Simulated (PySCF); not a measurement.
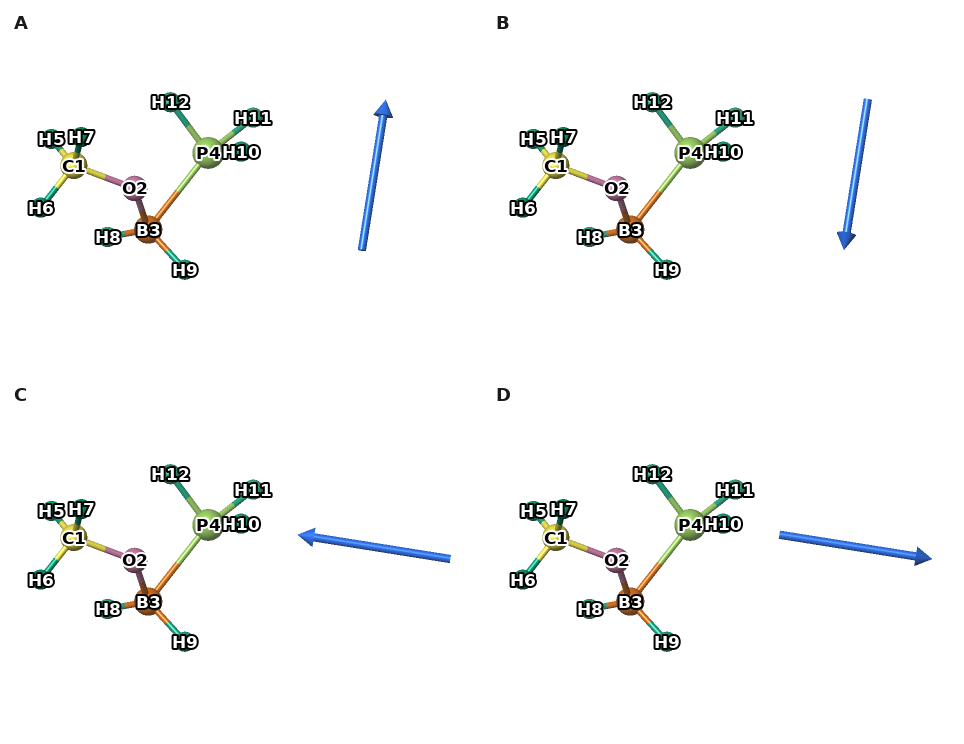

The same molecule four times, each with an arrow. Geometry: a frame of a GFN2-xTB molecular-dynamics simulation, not a minimum. Method: PBE0/pcSseg-1, gas phase (PySCF 2.14.0).

> Which arrow points along the dipole moment, from the negative to the positive end?

A. The dipole moment is 2.24 D; it points from the side of H9 to the side of H11, H12 (the outermost atoms at the two ends).

The PBE0/pcSseg-1 NMR shielding run behind this (12 atoms in its input) needed 11 s of wall time on one thread of Arm Neoverse N1, with a peak memory of 0.55 GiB. The host was shared with other jobs.
